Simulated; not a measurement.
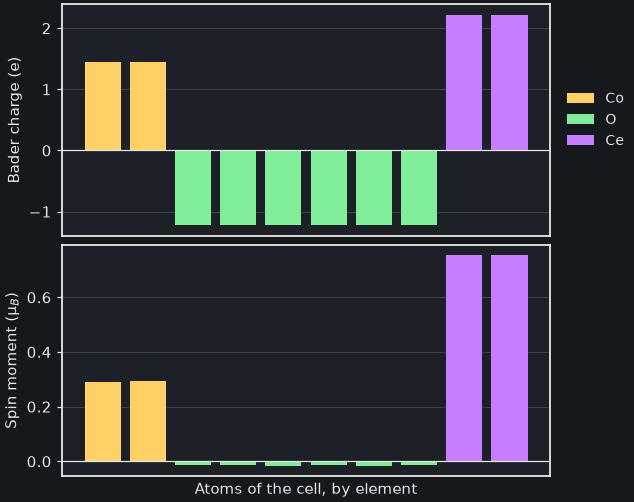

Bader charges of the atoms (positive: electrons lost), with their spin moments below.

Structure: CeCoO$_{3}$, space group C2/c (No. 15), 10 atoms in the cell, a structure borrowed from another compound; a = 5.31 Å, b = 5.31 Å, c = 5.31 Å, α = 119.13°, β = 119.13°, γ = 60.87°.

Method: DFT with r2SCAN, PAW plane waves, spin-polarised, 4×4×4 k mesh, 500 eV cutoff, Fermi-Dirac smearing of 0.11 eV.

Question: What are the charges by element?

Answer: The Bader charges are Ce +2.22 e, Co +1.44 e and O −1.22 e. Summed over the cell, Ce gives up most (4.4 e) and O takes most (7.3 e).

Question: Which atoms carry the moments, and how are they ordered?

Answer: The largest moments sit on Ce, up to 0.8 μB, all parallel; the cell's net moment is 2.0 μB.

The run may have settled in a state above the lowest, so this need not be the ground state. The structure was built from a prototype or by substitution, so it need not be a known phase.

The run behind this (10 atoms in its input) took 4 min on 2 threads of Arm Neoverse V2, with a peak memory of 1.2 GiB. The command was `dft run input.yaml --threads 2 --pin off --max-ram 5120MiB --backend cpu --events-out ev --progress --plain --runs-dir out`. The host was shared with other jobs. The program was a development build.
